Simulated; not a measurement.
Strength of the C–H bond: C4H6 → C4H5 + H

Species: C4H6 (2-butyne) `CC#CC`, singlet; C4H5 (but-2-yn-1-yl radical) `[CH2]C#CC`, doublet; H atom, doublet. 

Shapes, held fixed at every level: PBE0-D4/def2-TZVP. Programs: an electronic-structure code. Electronic energies: no zero-point or thermal term.

| level | kind | ΔE (kJ/mol) | core time (sum over the molecules) |
| --- | --- | --- | --- |
| HF/def2-SVP | Hartree–Fock | +303.5 | – |
| HF/def2-TZVPP | Hartree–Fock | +302.5 | – |
| r2SCAN-D4/def2-TZVPP | meta-GGA | +378.2 | 30 s |
| B3LYP-D4/def2-TZVPP | global hybrid | +393.7 | 29 s |
| r2SCAN0-D4/def2-TZVPP | global hybrid | +382.7 | 37 s |
| wB97M-V/def2-TZVPP | range-separated hybrid | +408.5 | 39 s |
| wB97X-V/def2-TZVPP | range-separated hybrid | +406.6 | 41 s |
| B2PLYP/def2-TZVPP | double hybrid | +402.0 | 20 s |

B2PLYP/def2-TZVPP gives ΔE = +402.0 kJ/mol; the levels span +302.5 to +408.5. The median of the levels is +388.2. Hartree–Fock misses the correlation of the pair that is broken and comes out low. No measured value is set beside it here. Spin contamination: C4H5 (⟨S²⟩ up to 0.94). Open shells run unrestricted unless RO is named. Core time is wall time times threads, on shared x86 and Arm servers, and rough.

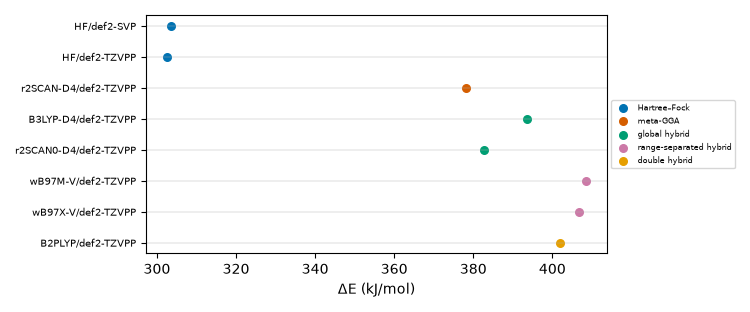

The values of the table, level by level.

Cost: 25 timed runs behind this (inputs of 6 to 11 atoms) took 2.8 s to 7 min of wall time each (median 6.5 s), on 2 to 4 threads of Intel Xeon Platinum 8488C (where recorded), plus one NVIDIA H100 GPU for one of the runs. Some hosts and some GPUs were shared with other jobs. The program was a development build.
